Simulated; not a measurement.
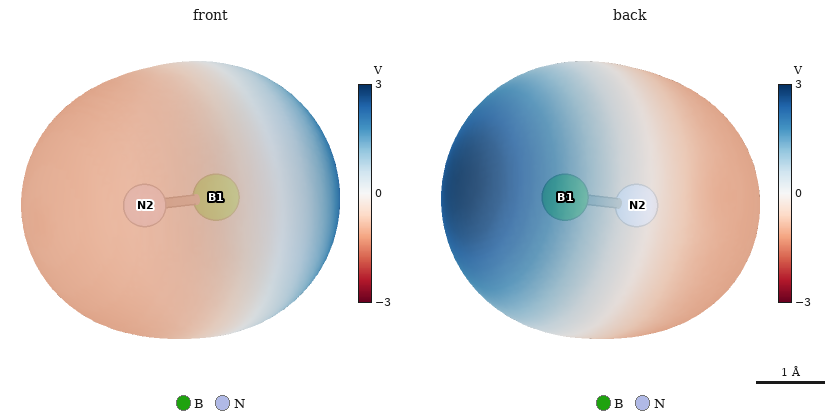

Figure. BN (SMILES B#N). The electrostatic potential painted on the density surface at 0.001 e/bohr³, seen from the front and from behind; the colour scale runs from red (negative) to blue (positive).

Geometry: B3LYP/6-31G*.

Theory: isolated molecule in a Gaussian basis; Kohn-Sham density functional theory, functional PBE0.

Input file:

```
crystal:
  periodic: [false, false, false]
  atoms:
    - {symbol: B, position_ang: [0.000000, 0.000000, -0.635464]}
    - {symbol: N, position_ang: [0.000000, 0.000000, 0.635464]}
basis:
  gaussian:
    orbitals: def2-TZVPD
hamiltonian:
  xc: pbe0
output: {forces: true, orbitals: {seedname: orbitals}}
```

Launched as:

```sh
dft run input.yaml --threads 1 --pin off --max-ram 2610MiB --events-out events.jsonl --progress --plain --runs-dir runs
```

Q: Where is the surface potential most negative and most positive?

A: The most negative region (about −1.0 V) lies over N2, the most positive (about +2.9 V) over B1. N2 is a likely acceptor of a hydrogen bond.

Timing: the run behind this (2 atoms in its input) took 0.66 s of wall time on one thread of Arm Neoverse V2. The host was shared with other jobs. The program was a development build.
